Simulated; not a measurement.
# Atomic motion in the optical modes of HgTe

HgTe, hexagonal, space group P6₃/mmc (No. 194). The arrows show how the atoms move in three of the vibrations at the zone centre; half a period later all arrows turn round. Modes computed with PBE by linear response (a plane-wave cutoff of 420 eV and 10 × 10 × 6 k-points), at the computed lattice constants.

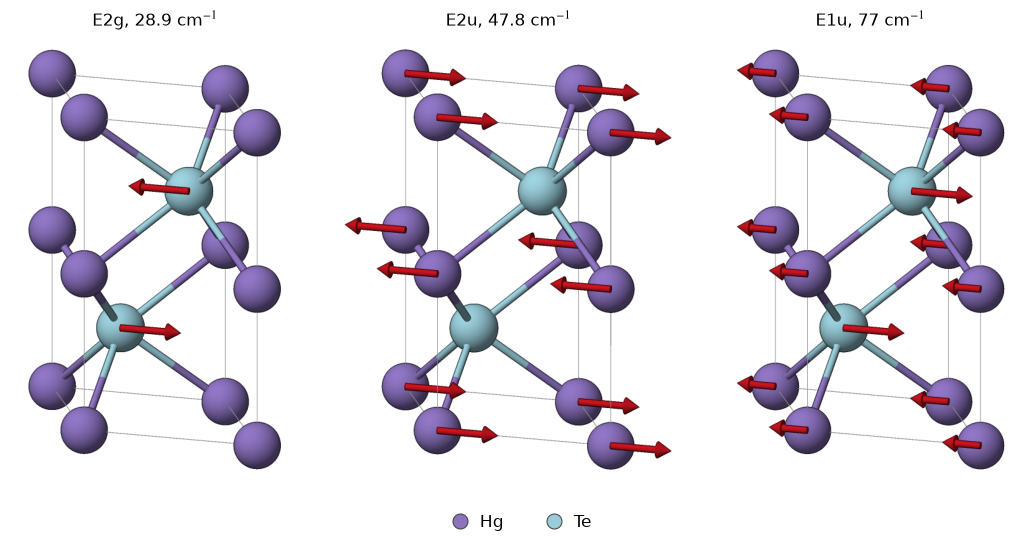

The E2g mode at 28.9 cm⁻¹ is twofold, so the motion can also point elsewhere; in it only Te atoms move. The E2u mode at 47.8 cm⁻¹ is twofold, so the motion can also point elsewhere; in it only Hg atoms move. The E1u mode at 77 cm⁻¹ is twofold, so the motion can also point elsewhere; in it Te has 61 % of the kinetic energy.

Away from the zone centre this structure has imaginary frequencies with PBE, so it isn't stable at this level.

The structure was drawn up for calculations; no measured crystal of this kind stands behind it.

Measured cost: 33 s on 4 threads of AMD EPYC 9R45 (Zen 5), shared host (DFPT phonons, PBE, HgTe, 4 atoms, k-mesh 10×10×6, cutoff 420 eV).
